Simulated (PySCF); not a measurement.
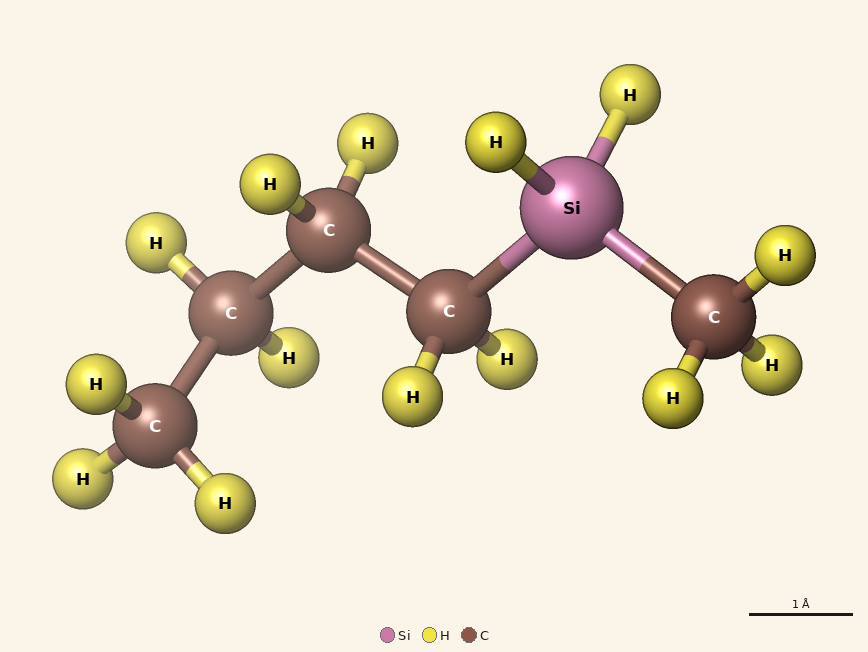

Atoms fade into the background with distance from the viewer. The geometry was computed by an optimisation with PBE0-D3(BJ)/def2-SVP. No frequency run is at hand to confirm it as a minimum. Masses are those of the most abundant isotopes; constants are for the rigid equilibrium geometry.

**What kind of rotor is it, and what are its rotational constants in GHz?**

An asymmetric top (C1): A = 7.03, B = 1.00, C = 0.938 GHz. Ray's parameter κ is −0.98, close to the prolate limit.

Timing: the PBE0-D3(BJ)/def2-SVP geometry optimisation behind this (20 atoms in its input) took 2.5 min on one thread of AMD EPYC, with a peak memory of 0.64 GiB. The host was shared with other jobs, which can slow a run.
